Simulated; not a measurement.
# Formation energy of In_C in C

In on a C site (In_C) in C (Fd3̄m), in a supercell of 128 atoms, by PBEsol. Formation energies are given with chemical potentials of the pure elements. Each straight piece belongs to one charge state, whose charge is the slope; dots mark the transition levels.

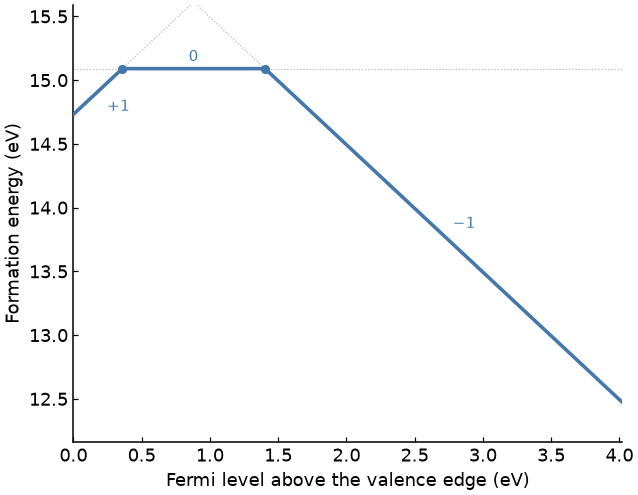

## Questions

1. Which charge state is the lowest with the Fermi level 0.8 eV above the valence edge, and what does the defect cost there?
2. Where is the level ε(0/−1)?
3. Does it act as a donor or an acceptor when the Fermi level is in the middle of the gap?

## Answers

1. 0, at 15.09 eV.
2. 1.40 eV above the valence edge, which is 2.62 eV below the conduction edge.
3. As an acceptor: it is negatively charged.

Charge states from +1 to −1 were run. The corrections for finite cell size reach 0.66 eV. PBEsol gives a gap of 4.02 eV, probably less than the measured one, and it can misplace deep levels by an eV or more. In is taken from the pure element. If one of its compounds is more stable under these conditions, the defect costs more, by the same amount in every charge state.

Values given without a source come from calculations.

Wall times in the study that this comes from, which may hold more runs than are used here, all on 4 threads of Arm Neoverse V1, shared host:

| run | level | formula | atoms | charge | k-mesh | cutoff | runs | wall time |
| --- | --- | --- | --- | --- | --- | --- | --- | --- |
| relaxation of atoms | PBEsol | InC127 | 128 | -1 | 1×1×1 | 420 eV | 1 | 89 s |
| relaxation of atoms | PBEsol, spin-polarised | InC127 | 128 | 0 | 1×1×1 | 420 eV | 1 | 6.8 min |
| relaxation of atoms | PBEsol | InC127 | 128 | +1 | 1×1×1 | 420 eV | 1 | 2.5 min |
| relaxation of atoms | PBEsol, spin-polarised | InC127 | 128 | +1 | 1×1×1 | 420 eV | 1 | 4.8 min |
| relaxation of atoms and bands | PBEsol | C | 2 | 0 | 4×4×4 | 420 eV | 1 | 0.6 s |
| SCF, from a saved state | PBEsol | InC127 | 128 | -1 | 2×2×2 | 420 eV | 1 | 2 min |
| SCF, from a saved state | PBEsol, spin-polarised | InC127 | 128 | 0 | 2×2×2 | 420 eV | 3 | 4.3 to 4.6 min each |
| SCF and fields at the nuclei, from a saved state | PBEsol, spin-polarised | InC127 | 128 | 0 | 2×2×2 | 420 eV | 1 | 4.8 min |
| SCF, from a saved state | PBEsol | InC127 | 128 | +1 | 2×2×2 | 420 eV | 1 | 2.1 min |
| SCF and fields at the nuclei, from a saved state | PBEsol, spin-polarised | InC127 | 128 | +1 | 2×2×2 | 420 eV | 1 | 5.3 min |
| SCF and bands | PBEsol | C | 2 | 0 | 8×8×8 | 420 eV | 1 | 0.62 s |
| place-levels (post-processing) | PBEsol | InC127 | 128 | 0 | – | – | 1 | 0.71 s |

Each time is that of one step. Some steps read the files of earlier runs, which need not all be listed here.
